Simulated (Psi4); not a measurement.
# BSiH3ClO (SMILES [SiH3]O[B]Cl): UHSE06/cc-pVDZ

Aim: the vertical ionisation energy of BSiH3ClO at UHSE06/cc-pVDZ, from 2 runs. 

Program for the calculation: Psi4 1.11.

2 further runs of the same task are left out: 2 set aside as unsound or not needed.

## Step 1: The molecule

BSiH3ClO has 7 atoms, charge 0, and is taken as a doublet. SMILES: `[SiH3]O[B]Cl`. The coordinates come from a PBE0-D4/def2-TZVP relaxation. This is one conformer, not always the lowest.

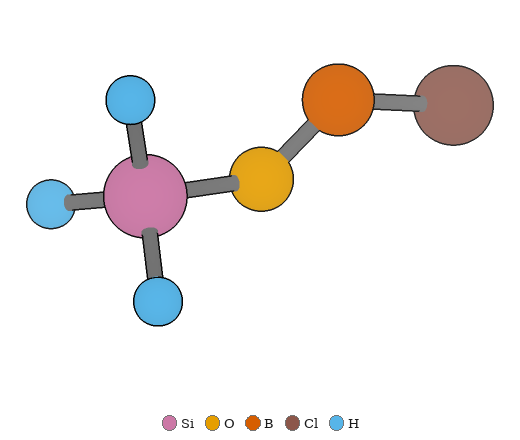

The structure, seen from a chosen angle (silicon pink, oxygen amber, boron orange, chlorine brown, hydrogen blue).

## Step 2: The energy at UHSE06/cc-pVDZ

Contents of bclh3osi.xyz:

```xyz
7
BClH3OSi
Si    -0.573000     0.775400     0.374800
O      0.044900    -0.648400    -0.233600
B      1.256200    -1.042100    -0.596600
Cl     1.605000    -2.636800    -1.219100
H     -1.201300     0.456800     1.676100
H      0.515600     1.766600     0.541200
H     -1.586300     1.260400    -0.588400
```

Contents of job.py:

```python
import psi4

psi4.set_memory('2200 MB')
psi4.set_num_threads(1)
psi4.core.set_output_file('run.log', False)

with open('bclh3osi.xyz') as f:
    atoms = ''.join(f.readlines()[2:])
m = psi4.geometry('0 2\n' + atoms + 'symmetry c1')

options = {'basis': 'cc-pVDZ', 'reference': 'uks', 'puream': True, 'e_convergence': 1e-09, 'd_convergence': 1e-08, 'scf_type': 'pk', 'dft_radial_points': 99, 'dft_spherical_points': 590, 'maxiter': 100}
psi4.set_options(options)

e_tot, wfn = psi4.energy("hse06", molecule=m, return_wfn=True)
print('E =', round(e_tot, 9))
```

Launch:

```console
python job.py
```

run.log:

```text
[...]
  Running in c1 symmetry.
[...]
  Nuclear repulsion =  174.532067006571907
[...]
  Multiplicity = 2
[...]
  Nalpha       = 24
  Nbeta        = 23
[...]
    Number of basis functions: 79
[...]
   @UKS iter   1:  -851.11749369963809   -2.51572e-01   7.61829e-03 ADIIS/DIIS
[...]
   @UKS iter  13:  -851.26795183309878   -6.82121e-13   3.81628e-09 DIIS
[...]
   @S^2 Observed:                7.526735222E-01
[...]
    Orbital Energies [Eh]
    ---------------------
    Alpha Occupied:
       1A   -101.706889     2A    -66.305266     3A    -19.246964
       4A     -9.518028     5A     -7.248906     6A     -7.242798
       7A     -7.241749     8A     -6.869073     9A     -5.367108
      10A     -3.703213    11A     -3.699334    12A     -3.699288
      13A     -1.067653    14A     -0.848203    15A     -0.620984
      16A     -0.502216    17A     -0.457640    18A     -0.436022
      19A     -0.435153    20A     -0.356787    21A     -0.354652
      22A     -0.329983    23A     -0.327274    24A     -0.200766
    Alpha Virtual:
      25A     -0.031882    26A     -0.004475    27A      0.048998
[...]
  @UKS Final Energy:  -851.26795183309878
   => Energetics <=
    Nuclear Repulsion Energy =            174.5320670065719071
    One-Electron Energy =               -1521.9572422638875651
    Two-Electron Energy =                 544.2397669067356674
    DFT Exchange-Correlation Energy =     -48.0825434825187017
    Empirical Dispersion Energy =           0.0000000000000000
    VV10 Nonlocal Energy =                  0.0000000000000000
    Total Energy =                       -851.2679518330987776
[...]
 Multipole Moments:
 ------------------------------------------------------------------------------------
     Multipole            Electronic (a.u.)      Nuclear  (a.u.)        Total (a.u.)
 ------------------------------------------------------------------------------------
 L = 1.  Multiply by 2.5417464519 to convert [e a0] to [Debye]
 Dipole X            :          4.8855799           -5.3556156           -0.4700357
 Dipole Y            :         -6.9582576            7.6142246            0.6559670
 Dipole Z            :         -3.3296438            3.6447657            0.3151219
 Magnitude           :                                                    0.8663302
[...]
```

Standard output:

```text
E = -851.267951833
```

Wall time 86 s (1 thread of Intel Xeon Platinum 8259CL at 2.50GHz (Skylake/Cascade Lake), shared host); peak memory 1.2 GiB.

## Step 3: The singlet cation, same level

Contents of bclh3osi.inp:

```
memory 2200 MB

molecule m {
  1 1
  Si
  O 1 r2
  B 2 r3 1 a3
  Cl 3 r4 2 a4 1 d4
  H 1 r5 2 a5 3 d5
  H 1 r6 5 a6 2 d6
  H 1 r7 5 a7 6 d7

  r2 = 1.667081
  r3 = 1.324393
  a3 = 133.86115
  r4 = 1.747065
  a4 = 123.47715
  d4 = -179.8049
  r5 = 1.479746
  a5 = 107.12332
  d5 = -121.62942
  r6 = 1.481626
  a6 = 110.93089
  d6 = -119.91879
  r7 = 1.479782
  a7 = 110.62371
  d7 = -123.52434
  symmetry c1
}

set puream true
set e_convergence 1e-09
set d_convergence 1e-08
set scf_type pk
set dft_radial_points 99
set dft_spherical_points 590

E, wfn = energy('hse06/cc-pVDZ', return_wfn=True)
oeprop(wfn, 'MAYER_INDICES', 'WIBERG_LOWDIN_INDICES', 'DIPOLE')
print_variables()
```

Launch:

```console
psi4 -n 1 bclh3osi.inp bclh3osi.out
```

bclh3osi.out:

```text
[...]
  Running in c1 symmetry.
[...]
  Nuclear repulsion =  174.532044236239756
[...]
  Multiplicity = 1
[...]
  Nalpha       = 23
  Nbeta        = 23
[...]
    Number of basis functions: 79
[...]
   @RKS iter   1:  -850.82616141871802    3.97596e-02   7.15475e-03 DIIS/ADIIS
[...]
   @RKS iter  11:  -850.96309862302849   -6.02540e-12   9.90553e-09 DIIS
[...]
    Orbital Energies [Eh]
    ---------------------
    Doubly Occupied:
       1A   -101.983417     2A    -66.478070     3A    -19.519031
       4A     -9.790985     5A     -7.523514     6A     -7.514583
       7A     -7.514075     8A     -7.203890     9A     -5.542401
      10A     -3.879996    11A     -3.873560    12A     -3.873177
      13A     -1.326295    14A     -1.105558    15A     -0.858257
      16A     -0.711079    17A     -0.708498    18A     -0.680842
      19A     -0.653344    20A     -0.583776    21A     -0.576075
      22A     -0.523999    23A     -0.515229
[...]
  @RKS Final Energy:  -850.96309862302849
   => Energetics <=
    Nuclear Repulsion Energy =            174.5320442362397557
    One-Electron Energy =               -1510.9536128518343503
    Two-Electron Energy =                 533.2545812375368541
    DFT Exchange-Correlation Energy =     -47.7961112449706604
    Empirical Dispersion Energy =           0.0000000000000000
    VV10 Nonlocal Energy =                  0.0000000000000000
    Total Energy =                       -850.9630986230284861
[...]
 Multipole Moments:
 ------------------------------------------------------------------------------------
     Multipole            Electronic (a.u.)      Nuclear  (a.u.)        Total (a.u.)
 ------------------------------------------------------------------------------------
 L = 1.  Multiply by 2.5417464519 to convert [e a0] to [Debye]
 Dipole X            :         -0.0044697            0.0066740            0.0022043
 Dipole Y            :         -2.6448024            1.8827956           -0.7620068
 Dipole Z            :          9.5377538           -9.8182696           -0.2805158
 Magnitude           :                                                    0.8120027
[...]
```

Wall time 66 s (1 thread of Intel Xeon Platinum 8259CL at 2.50GHz (Skylake/Cascade Lake), shared host); peak memory 1.2 GiB.

## Step 4: Outcome

At UHSE06/cc-pVDZ:

| quantity | value |
| --- | --- |
| doublet BSiH3ClO: total energy | -851.26795 Eh |
| doublet BSiH3ClO: dipole moment | 2.20 D |
| doublet BSiH3ClO: HOMO energy (highest over α and β) | -5.46 eV |
| doublet BSiH3ClO: LUMO energy (lowest over α and β) | -1.76 eV |
| doublet BSiH3ClO: ⟨S²⟩ | 0.753 |
| singlet cation: total energy | -850.96310 Eh |
| singlet cation: HOMO energy | -14.02 eV |
| singlet cation: LUMO energy | -10.85 eV |
| singlet cation: HOMO–LUMO gap | 3.17 eV |
| vertical ionisation energy (to the singlet cation) | 8.295 eV |

In words: Removing an electron at fixed nuclei costs 8.30 eV (191 kcal/mol). Only the singlet of the ionised species was computed; a triplet could lie lower.
